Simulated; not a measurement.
# How the atoms sit in LaP

LaP, orthorhombic, space group Cmme (No. 67); a = 7.332 Å, b = 14.700 Å and c = 3.674 Å. The picture shows the structure after relaxing cell and atoms with PBE.

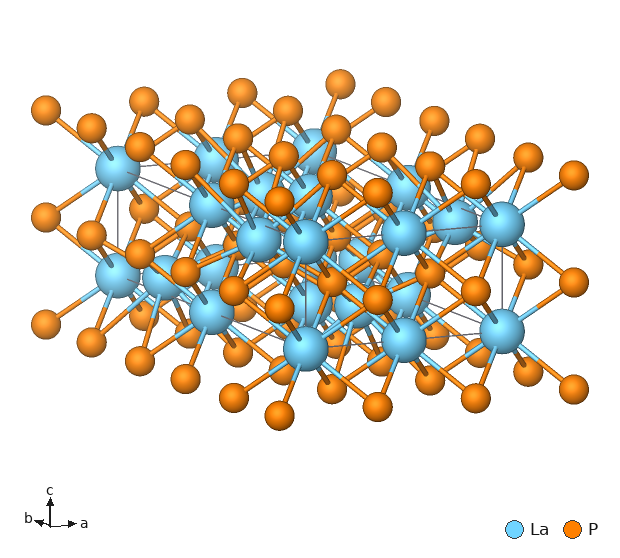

Atoms beyond the cell are drawn where they complete the neighbours of those inside.

Of the 8 La atoms in the cell, 4 have eight P neighbours, four at 2.93 Å and four at 3.56 Å. The other 4 have eight P neighbours, 3.15 Å away, at the corners of a cube. Each P is bound to eight La. Taken together, the bonds run through the whole crystal in three dimensions.

The conventional cell holds 8 formula units in 396.0 Å³, which makes a density of 5.70 g/cm³. This arrangement was built for the calculation; it isn't taken from a measured crystal.

Measured cost: 44 s on 4 threads of Arm Neoverse V2, shared host (cell relaxation, PBE, LaP, 8 atoms, k-mesh 6×6×8, cutoff 420 eV).
